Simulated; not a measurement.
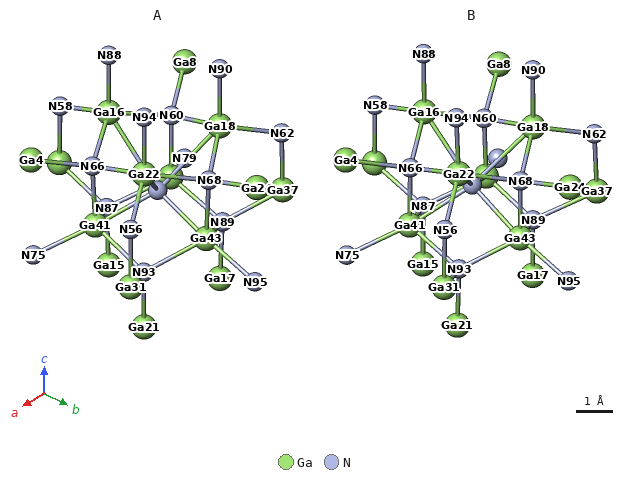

Two geometries of a defect cell of composition Ga48N49, drawn at one scale. One is the start of a relaxation, the other its converged end. Style: ball-and-stick. Shown: the atoms within 4.2 Å of the atom that moves most (axes of the cell of the calculation (origin shifted)), from a free direction.

Level of theory: DFT, PBEsol, PAW, plane waves. Set-up: plane-wave cutoff 420 eV; k-point mesh 1 × 1 × 1; mesh shifted by (0.25, 0.25, 0.25); collinear spin; atoms relaxed in a fixed cell; force threshold 0.03 eV/Å; at most 80 steps.

Which one is relaxed?

Structure A is the relaxed one. Over 5 geometry steps the energy falls by 1.849 eV per cell of the calculation. The largest force component goes from 1.9 to 0.019 eV/Å. The atom that moves furthest is an N atom (0.18 Å along −c). By element the largest moves are N 0.18 Å, Ga 0.09 Å. The cell stays as it was. Among the contacts that change: Ga–N 2.414 → 2.579 Å, Ga–N 2.460 → 2.588 Å, Ga–N 2.010 → 1.910 Å, Ga–N 2.483 → 2.580 Å. Bond angles that change, for instance: N–Ga–N 108.6° → 116.3°, N–Ga–N 61.8° → 69.2°, Ga–N–Ga 107.5° → 114.0°. The program noted that the starting moments weren't kept. The run may lie on a higher electronic state than the lowest, so the end point isn't shown to be the ground-state structure.

The PBEsol relaxation behind this (97 atoms in its input) took 20 s on one NVIDIA H100 GPU, with 11 threads of AMD EPYC 7R13. Launch command: `dft run in.yaml --threads 11 --pin off --max-ram 112100MiB --runs-dir r --events-out ev --progress --plain --backend cuda --devices 0, --max-vram 75GiB`. The host was shared, so the time is rough. The program was a development build.
